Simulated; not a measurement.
# GaN (honeycomb monolayer): the G0W0 gap against the k mesh

Wanted: mesh convergence of the gap correction in GaN (honeycomb monolayer).

Calculated with an electronic-structure code; G0W0 on PBE, plane waves, PAW; PAW set soft_1.

### Step 1. Starting point

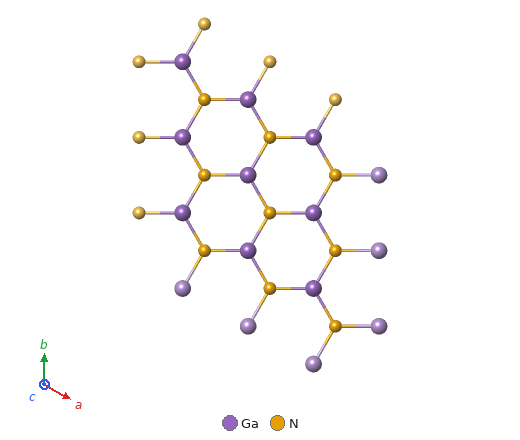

The starting structure, seen from above (gallium purple, nitrogen orange). 3×3×1 cells are drawn. Some periodic images of atoms are drawn too.

The cell holds 2 atoms: 1 Ga and 1 N. Its edges and angles: a = 3.212 Å, b = 3.212 Å, c = 23.200 Å, α = 90.0°, β = 90.0°, γ = 120.0°. Vacuum lies along c.

The structure was relaxed with PBE. The runs that relaxed it are not among those shown. The Coulomb interaction is cut off across the vacuum.

### Step 2. The 3×3×1 mesh

G0W0 replaces the xc potential by the self-energy, built once from these orbitals. Only a window of levels is corrected, while the sums run over the empty bands that the input names. This step takes PAW set soft_1 files.

Contents of input.yaml:

```yaml
crystal:
  lattice:
    - [3.2121602344, 0.0, 0.0]
    - [-1.6060801172, 2.781812364, 0.0]
    - [0.0, 0.0, 23.2]
  atoms:
    - { symbol: Ga, position: [0.3333333333, 0.6666666667, 0.4999998985] }
    - { symbol: "N", position: [0.6666666667, 0.3333333333, 0.5000001015] }
  periodic: [true, true, false]
kpoints:
  mp_grid: { grid: [3, 3, 1] }
hamiltonian:
  xc: pbe
  pseudopotentials: { kind: paw, paw: { folder: soft_1 } }
scf:
  occupations: { method: fixed }
gw:
  n_empty_bands: 252
  ecut_chi: 66.0
  qp_bands: [v2, c2]
  qp_kpoints: band_edges
  screening: { model: contour_deformation }
```

Run with:

```sh
$ dft run input.yaml --threads 3 --pin off --max-ram 92160MiB --backend cuda --events-out ev --progress --plain --runs-dir out --devices 1 --max-vram 13GiB
```

Numbers of over 12 decimals in the logs are rounded to 6 here.

What it wrote:

```text
Warning: the atoms were moved onto the symmetric positions of the space group found under crystal.symmetry.tolerance 1.0e-5 (fractional; no operation is sought that the atoms, as they stand in a round, miss by more than twice it, and no atom is moved by as much as it), and the run uses the moved positions. Before a round's move an operation carried an atom to 4.71e-6 Å from where it should land, the largest such dist [...]
GPUs: using 1 of 1 available (devices: 1).
Engine: dft, x86_64-unknown-linux-gnu
Pseudopotentials: kind: paw
Pseudopotential: Ga, paw, valence charge 13, recommended cutoff 420 eV (normal), soft_1/Ga.paw
Pseudopotential: N, paw, valence charge 5, recommended cutoff 420 eV (normal), soft_1/N.paw
Functional definition: PBE
  parameter kappa = 0.804
  parameter beta = 0.066725
  exchange = pbe_x(kappa = kappa, mu = beta*pi^2/3)
  correlation = pbe_c(beta = beta)
device memory: the entry about to start is reckoned to put 1.4 GiB on a device that reports 57.3 GiB free (of which the cap on the GPU budget leaves the run 13.0 GiB)
GPU FFT provider: cuFFT
GPU libraries: cuBLAS 13.8.2, cuFFT 12.4.0, cuSOLVER 12.3.4
Crystal: 2 atoms, lattice volume = 207.307 Å³
Basis set: ecut = 420 eV, 4085 PW (Γ)
Bands: 13, of which v1, the nominal top of the filled ones, is band 9 counted from 1 (8 counted from 0)
Symmetry: 12 space group operations
Space group: P-6m2 (ITA 187), of the structure as read, at distance tolerance 5.9e-5 Å
k-points: 3 of 9 (time reversal used)
Non-local potential: Ga, projectors of the file, l = 0: 2, l = 1: 2, l = 2: 3, l = 3: 1
Non-local potential: N, projectors of the file, l = 0: 2, l = 1: 2, l = 2: 1
PAW form: soft (Blöchl's): semilocal exchange-correlation on the pseudo side does not see the compensation charge
PAW one-centre angular grid: Ga, 590 points (default); XC on 64 Gauss nodes
PAW one-centre angular grid: N, 110 points (default); XC on 64 Gauss nodes
Initial density: superposition of atomic densities (neutral atoms: chi_scale 0, normalization atom)
Initial wavefunctions: pseudopotential atomic-orbital guess
GPU buffer pool allocated for 92160 grid points (all kernels)
GPU transforms: local potential and band sums: pruned to the plane-wave sphere, on 24×24×160
Functional: x = pbe(κ = 0.804, μ = 0.219515), c = pbe(β = 0.066725)
SCF iter   1: F=—  HF=-4169.959955 eV  |F-HF|=—  |Δ(HF+E_count)|=         —  Δρ=6.24e-2  dr2=1.04e1  ethr=3.10e-3  ⟨swp⟩=5.7  Hψ=223  notcnv=0  defer=6
preconditioner: auto → none  [insulator: Δε(μ)=4.308 eV  Ē_g=16.876 eV  n_scr=12 (ndim 8)  ℏωp=10.9 eV  f_vac=0.785  ε∞_Penn≈1.4]
SCF iter   2: F=—  HF=-4168.040814 eV  |F-HF|=—  |Δ(HF+E_count)|=    1.92e0  Δρ=4.70e-2  dr2=3.87e0  ethr=3.10e-3  ⟨swp⟩=3.7  Hψ=124  notcnv=0  defer=5
SCF iter   3: F=—  HF=-4167.059192 eV  |F-HF|=—  |Δ(HF+E_count)|=   9.82e-1  Δρ=9.90e-3  dr2=1.15e-1  ethr=3.10e-3  ⟨swp⟩=3.0  Hψ=106  notcnv=0  defer=5
SCF iter   4: F=—  HF=-4167.058408 eV  |F-HF|=—  |Δ(HF+E_count)|=   7.83e-4  Δρ=3.70e-3  dr2=2.38e-2  ethr=6.40e-4  ⟨swp⟩=3.3  Hψ=90  notcnv=0  defer=6
SCF iter   5: F=—  HF=-4167.045925 eV  |F-HF|=—  |Δ(HF+E_count)|=   1.25e-2  Δρ=1.06e-3  dr2=3.55e-3  ethr=1.32e-4  ⟨swp⟩=2.3  Hψ=75  notcnv=0  defer=6
SCF iter   6: F=—  HF=-4167.044891 eV  |F-HF|=—  |Δ(HF+E_count)|=   1.03e-3  Δρ=5.20e-4  dr2=6.52e-4  ethr=1.97e-5  ⟨swp⟩=2.0  Hψ=64  notcnv=0  defer=6
SCF iter   7: F=—  HF=-4167.044710 eV  |F-HF|=—  |Δ(HF+E_count)|=   1.81e-4  Δρ=9.11e-5  dr2=1.58e-5  ethr=3.62e-6  ⟨swp⟩=2.7  Hψ=81  notcnv=0  defer=6
SCF iter   8: F=-4167.044704 eV  HF=-4167.044704 eV  |F-HF|=1.78e-8  |Δ(HF+E_count)|=   6.39e-6  Δρ=6.71e-6  dr2=9.20e-8  ethr=5.56e-10  ⟨swp⟩=9.7  Hψ=291  notcnv=0
SCF 1 converged in 8 iterations: F = -4167.044704 eV  dr2 = 9.20e-8
[...]
device memory: the entry about to start is reckoned to put 2.1 GiB on a device that reports 55.3 GiB free (of which the cap on the GPU budget leaves the run 13.0 GiB)
NSCF: frozen V_eff on 3 k-points
[...]
device memory: the entry about to start is reckoned to put 4.9 GiB on a device that reports 55.0 GiB free (of which the cap on the GPU budget leaves the run 13.0 GiB)
NSCF: frozen V_eff on 3 k-points
G₀W₀ screening: q 1/3
[... further progress lines ...]
device memory: the entry about to start is reckoned to put 0.5 GiB on a device that reports 45.7 GiB free (of which the cap on the GPU budget leaves the run 13.0 GiB)
NSCF: frozen V_eff on 1 k-points
SCF converged after 8 iterations
Free energy (F): -4167.044704 eV
Harris-Foulkes:  -4167.044704 eV  (|F-HF|=1.78e-8)
Internal energy: -4167.044704 eV  (E = F + TS)
E sigma→0 (E₀):  -4167.044704 eV
Fermi energy:    -5.232357 eV
--- Per-component energies (eV) ---
  E_band       = -268.665872
  E_kinetic    = 238.698830
  E_local      = -18787.064585  (includes V_loc(G=0)·N_el)
  E_nonlocal   = -55.574385
  E_hartree    = 9449.012059
  E_xc         = -120.975171
  E_vxc        = -128.958450  (∫ρ·V_xc dr)
  E_paw        = -2123.314412  (= ΣΔE_a)
  E_vpaw       = -433.818227  (= ΣTr[D̂ρ^β])
  E_aug_tail   = 0.000687  (compensation charges beyond the density's cutoff)
  E_ewald      = 7232.172273
  E_smearing   = -0.000000  (= −TS)
  E_closure    = -0.000000  (closes the sum)
  Σ components = -4167.044704   (vs F -4167.044704, Δ=0.00e0)
--- Band table (eV) ---
  k-point 0: bands = [... 5 lower, -17.7475, -7.8261, -5.5068, -5.5068, -3.1087, -0.5153 (-0.5192°), -0.1384, 0.6321]
  k-point 1: bands = [... 5 lower, -17.0433, -10.0044, -6.8991, -6.3251, -0.4740, 0.0054, 1.8101, 2.2614]
  k-point 2: bands = [... 5 lower, -16.1789, -10.7970, -9.4701, -5.2324, -0.2280, 2.1371, 3.5798, 4.0858]
  ° read free of the cell's end (the report's vacuum.weakly_bound_levels)
--- G₀W₀: contour deformation, 6 samples at zero and on the imaginary axis and 1 off it, 9 q-points, 252 empty bands' worth ---
  eigenvalues of the whole cell's RPA ε∞ on this k-mesh (on a slab, of 1 + 4πα/V) = 1.1025, 2.5801, 2.5801; static W/v taken at q = 0 is 0.593542
  gw.qp_kpoints: band_edges: 3 of 3 stored k-points solved, in 1 pass; an edge of the gap read off the rows below is read off those points alone
  `?` marks the rows in doubt; gw_qp.tsv's column doubts and the gw_qp event give each row's grounds
    ik  band        ε_KS         Σx   Σc(E_QP)       V_xc       Z   E_QP_lin       E_QP  E_QP is
     0     8     -5.5068   -24.8432     3.6686   -20.6056  0.6986    -6.0916    -6.0759  root
     0     9     -5.5068   -24.8432     3.6686   -20.6056  0.6986    -6.0916    -6.0759  root
     0    10     -3.1087    -8.2600    -3.4379   -12.4706  0.7482    -2.3070    -2.3360  root
     0    11     -0.5153    -2.1432    -1.5773    -4.0648  0.8223    -0.1648    -0.1710  root
     1     8     -6.8991   -22.8500     3.8231   -18.4256  0.6901    -7.5181    -7.5004  root
     1     9     -6.3251   -18.9734     3.4098   -14.8464  0.6913    -7.0689    -7.0423  root
     1    10     -0.4740    -7.6411    -3.6534   -12.1018  0.7414     0.3662     0.3333  root
     1    11      0.0054    -5.8239    -3.2390    -9.7746  0.7479     0.7406     0.7171  root
     2     8     -9.4701   -20.0507     4.1113   -15.2322  0.6643   -10.2077   -10.1774  root
     2     9     -5.2324   -21.0262     3.4287   -17.0443  0.6921    -5.8002    -5.7856  root
     2    10     -0.2280    -5.1878    -3.8416    -9.6450  0.7417     0.4058     0.3876  root
     2    11      2.1371    -9.5275    -4.6037   -15.2747  0.7015     3.3903     3.2806  root ?
```

Run time: 8.8 s. Hardware: 1 × NVIDIA H100 80GB HBM3 (shared by 6 runs) with 3 threads of AMD EPYC 7R13 (Zen 3), shared host; peak memory 1.1 GiB.

This step gave:

- bands summed: 261
- plane waves in the screening matrix: 247
- q-points in the mesh: 9
- G0W0 gap on the mesh: 3.450 eV
- k of the valence top: 0.3333, 0.3333, 0
- k of the conduction bottom: 0, 0, 0
- starting gap on the mesh: 2.124 eV
- Z at the valence top: 0.6921
- Z at the conduction bottom: 0.7482
- least direct G0W0 gap on the computed points: 3.740 eV

The gap on the mesh goes from 2.12 eV to 3.45 eV, a correction of +1.33 eV. Between the two edge states, bare exchange in place of the xc potential would open the gap by 8.19 eV, and correlation takes back 6.87 eV.

### Step 3. The 6×6×1 mesh

A second mesh at equal bands and cutoff isolates the sampling error.

Edit input.yaml of step 2 so:

```diff
@@ -10,3 +10,3 @@
 kpoints:
-  mp_grid: { grid: [3, 3, 1] }
+  mp_grid: { grid: [6, 6, 1] }
 hamiltonian:
```

What it wrote:

```text
[...]
GPUs: using 1 of 1 available (devices: 1).
[...]
GPU FFT provider: cuFFT
GPU libraries: cuBLAS 13.8.2, cuFFT 12.4.0, cuSOLVER 12.3.4
Crystal: 2 atoms, lattice volume = 207.307 Å³
Basis set: ecut = 420 eV, 4085 PW (Γ)
Bands: 13, of which v1, the nominal top of the filled ones, is band 9 counted from 1 (8 counted from 0)
[... 1 set-up line as in the run before ...]
[...]
k-points: 7 of 36 (time reversal used)
[...]
GPU buffer pool allocated for 92160 grid points (all kernels)
[...]
SCF iter   1: F=—  HF=-4170.025231 eV  |F-HF|=—  |Δ(HF+E_count)|=         —  Δρ=6.16e-2  dr2=1.02e1  ethr=3.10e-3  ⟨swp⟩=6.1  Hψ=541  notcnv=0  defer=14
[...]
SCF iter   9: F=-4167.207892 eV  HF=-4167.207892 eV  |F-HF|=3.75e-9  |Δ(HF+E_count)|=   2.45e-7  Δρ=1.79e-6  dr2=4.47e-9  ethr=5.56e-10  ⟨swp⟩=10.3  Hψ=581  notcnv=0
SCF 1 converged in 9 iterations: F = -4167.207892 eV  dr2 = 4.47e-9
[...]
0     9     -5.5860   -24.4277     2.9657   -20.6196  0.7512    -6.4490    -6.4283  root
     0    10     -3.1350    -8.6511    -2.8167   -12.5193  0.8019    -2.0524    -2.0836  root
     0    11     -0.5225    -2.1958    -1.3839    -4.1241  0.8657     0.0256     0.0219  root
     1     8     -7.4313   -17.9625     3.4053   -13.4255  0.7160    -8.6230    -8.5630  root
     1     9     -6.0923   -23.7292     3.0574   -19.7998  0.7473    -6.9876    -6.9643  root
     1    10     -1.8854    -8.0642    -2.6756   -11.7716  0.7987    -0.8221    -0.8536  root
     1    11     -0.1809    -3.1506    -1.7312    -5.5892  0.8443     0.5343     0.5266  root
[...]
5    11      0.9107    -8.4946    -3.6768   -13.4483  0.7653     2.2525     2.1875  root
     6     8     -9.5286   -20.0910     3.8199   -15.2584  0.6992   -10.5929   -10.5413  root
     6     9     -5.2888   -21.0790     3.1311   -17.0921  0.7326    -6.1682    -6.1447  root
     6    10     -0.2238    -5.2340    -3.4821    -9.6547  0.7874     0.7426     0.7148  root
     6    11      2.0916    -9.4943    -4.3699   -15.3072  0.7377     3.6771     3.5347  root ?
[key lines of the parts left out:]
SCF converged after 9 iterations
Free energy (F): -4167.207892 eV
Fermi energy:    -5.288812 eV
```

Elapsed: 12 s, on 1 × NVIDIA H100 80GB HBM3 (shared by 6 runs) with 3 threads; peak memory 1.3 GiB; 10 s of CPU time.

Numbers from this step:

| Item | Value |
| --- | --- |
| bands summed | 261 |
| plane waves in the screening matrix | 247 |
| q-points in the mesh | 36 |
| G0W0 gap on the mesh | 4.061 eV |
| k of the valence top | 0.3333, 0.3333, 0 |
| k of the conduction bottom | 0, 0, 0 |
| starting gap on the mesh | 2.154 eV |
| Z at the valence top | 0.7326 |
| Z at the conduction bottom | 0.8019 |
| least direct G0W0 gap on the computed points | 4.345 eV |

Against the run with 3×3×1 mesh, 252 empty bands, screening to 66 eV, PAW set soft_1 files, the gap moves by +0.61 eV, while the start moved by +0.03 eV.

### Step 4. The 9×9×1 mesh

Edit input.yaml of step 3 so:

```diff
@@ -10,3 +10,3 @@
 kpoints:
-  mp_grid: { grid: [6, 6, 1] }
+  mp_grid: { grid: [9, 9, 1] }
 hamiltonian:
```

What it wrote:

```text
[...]
GPUs: using 1 of 1 available (devices: 1).
[...]
GPU FFT provider: cuFFT
GPU libraries: cuBLAS 13.8.2, cuFFT 12.4.0, cuSOLVER 12.3.4
Crystal: 2 atoms, lattice volume = 207.307 Å³
Basis set: ecut = 420 eV, 4085 PW (Γ)
Bands: 13, of which v1, the nominal top of the filled ones, is band 9 counted from 1 (8 counted from 0)
[... 1 set-up line as in the run before ...]
[...]
10    11      1.5169    -8.8677    -3.9330   -14.1851  0.7543     2.9921     2.9012  root
    11     8     -9.5338   -20.0918     3.7840   -15.2597  0.7051   -10.6355   -10.5819  root
    11     9     -5.2936   -21.0767     3.0887   -17.0944  0.7402    -6.2082    -6.1872  root
    11    10     -0.2254    -5.2396    -3.4324    -9.6559  0.7966     0.7844     0.7584  root
    11    11      2.0874    -9.4951    -4.3282   -15.3099  0.7324     3.6834     3.5740  root ?
[key lines of the parts left out:]
SCF converged after 9 iterations
Free energy (F): -4167.211753 eV
Fermi energy:    -5.293605 eV
```

The job ended after 21 s (1 × NVIDIA H100 80GB HBM3 (shared by 6 runs) with 3 threads; peak memory 1.4 GiB; 26 s of CPU time).

Numbers from this step:

```
bands summed                                 : 261
plane waves in the screening matrix          : 247
G0W0 gap on the mesh                         : 4.132 eV
k of the valence top                         : 0.3333, 0.3333, 0
k of the conduction bottom                   : 0, 0, 0
starting gap on the mesh                     : 2.155 eV
least direct G0W0 gap on the computed points : 4.407 eV
```

Against the run with 6×6×1 mesh, 252 empty bands, screening to 66 eV, PAW set soft_1 files, the gap moves by +0.07 eV.

### Step 5. The 12×12×1 mesh

Edit input.yaml of step 4 so:

```diff
@@ -10,3 +10,3 @@
 kpoints:
-  mp_grid: { grid: [9, 9, 1] }
+  mp_grid: { grid: [12, 12, 1] }
 hamiltonian:
```

What it wrote:

```text
[...]
GPUs: using 1 of 1 available (devices: 1).
[...]
GPU FFT provider: cuFFT
GPU libraries: cuBLAS 13.8.2, cuFFT 12.4.0, cuSOLVER 12.3.4
Crystal: 2 atoms, lattice volume = 207.307 Å³
Basis set: ecut = 420 eV, 4085 PW (Γ)
Bands: 13, of which v1, the nominal top of the filled ones, is band 9 counted from 1 (8 counted from 0)
[... 1 set-up line as in the run before ...]
[...]
17    11      1.7622    -9.1125    -4.0848   -14.6273  0.7450     3.2885     3.1922  root
    18     8     -9.5345   -20.0919     3.7805   -15.2598  0.7058   -10.6406   -10.5862  root
    18     9     -5.2943   -21.0753     3.0817   -17.0946  0.7414    -6.2136    -6.1932  root
    18    10     -0.2257    -5.2409    -3.4254    -9.6560  0.7977     0.7885     0.7640  root
    18    11      2.0868    -9.4954    -4.3216   -15.3103  0.7314     3.6827     3.5800  root ?
[key lines of the parts left out:]
SCF converged after 9 iterations
Free energy (F): -4167.211963 eV
Fermi energy:    -5.294277 eV
```

Run time: 42 s. Hardware: 1 × NVIDIA H100 80GB HBM3 (shared by 6 runs) with 3 threads; peak memory 1.7 GiB.

This step gave:

```yaml
bands_summed: 261
plane_waves_in_the_screening_matrix: 247
g0w0_gap_on_the_mesh: 4.136 eV
k_of_the_valence_top: 0.3333, 0.3333, 0
k_of_the_conduction_bottom: 0, 0, 0
starting_gap_on_the_mesh: 2.156 eV
least_direct_g0w0_gap_on_the_computed_points: 4.407 eV
```

Against the run with 9×9×1 mesh, 252 empty bands, screening to 66 eV, PAW set soft_1 files, the gap moves by +0.004 eV.

### Step 6. The meshes together

Times are wall times on 1 × NVIDIA H100 80GB HBM3 (shared by 6 runs) with 3 threads of AMD EPYC 7R13 (Zen 3), shared host, good to a factor of about two.

| mesh | points | irreducible | start (eV) | G0W0 (eV) | shift (eV) | mean of 1 + 4πα/V (set by the cell height) | time |
| --- | --- | --- | --- | --- | --- | --- | --- |
| 3×3×1 | 9 | 3 | 2.124 | 3.450 | +1.326 | 2.09 | 8.8 s |
| 6×6×1 | 36 | 7 | 2.154 | 4.061 | +1.907 | 1.59 | 12 s |
| 9×9×1 | 81 | 12 | 2.155 | 4.132 | +1.976 | 1.53 | 21 s |
| 12×12×1 | 144 | 19 | 2.156 | 4.136 | +1.980 | 1.52 | 42 s |

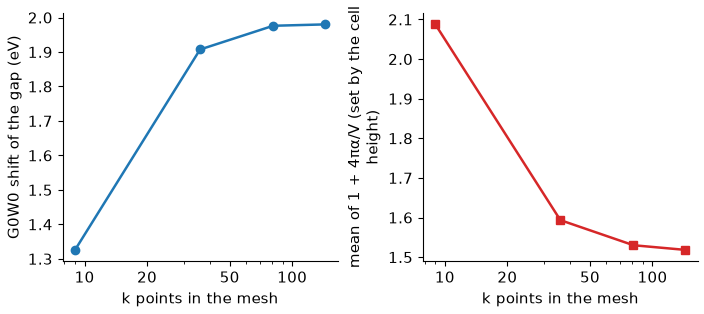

Shift and screening against the mesh.

### Step 7. Summary of results

```json
{
  "3×3×1": "3.450 eV (shift +1.326)",
  "6×6×1": "4.061 eV (shift +1.907)",
  "9×9×1": "4.132 eV (shift +1.976)",
  "12×12×1": "4.136 eV (shift +1.980)",
  "settings": "PBE start, 252 empty bands, 66 eV"
}
```

What this shows: The shift is +1.33 eV on 3×3×1 and +1.98 eV on 12×12×1; the last step moves it by +0.004 eV. The mean of 1 + 4πα/V (set by the cell height) ranges from 1.52 to 2.09 and ends at 1.52; the coarsest mesh overstates it. From 9 to 144 points the time grows 4.8-fold. Bands and cutoff are modest here, so the values stand off the basis limit. The many-body steps are scalar-relativistic: spin-orbit coupling is not in them.

[Paths, hosts, dates, memory and timing lines, banners, echoed tables and standing remarks are left out of the program output.]

[Logs are printed without paths, hosts, clocks, repeated set-up lines and the standing remarks that a program may print on its own settings, such as how far it seeks lower states.]

[Runs of the session that timed out or met a known fault of the program may be left out.]

[Cells called generated may have been cut or substituted from an entry of the Crystallography Open Database or the Materials Project.]

[Hosts, paths, dates, database ids (printed as entryN), source tags and the programs' standing remarks are cut or masked in the printed files.]
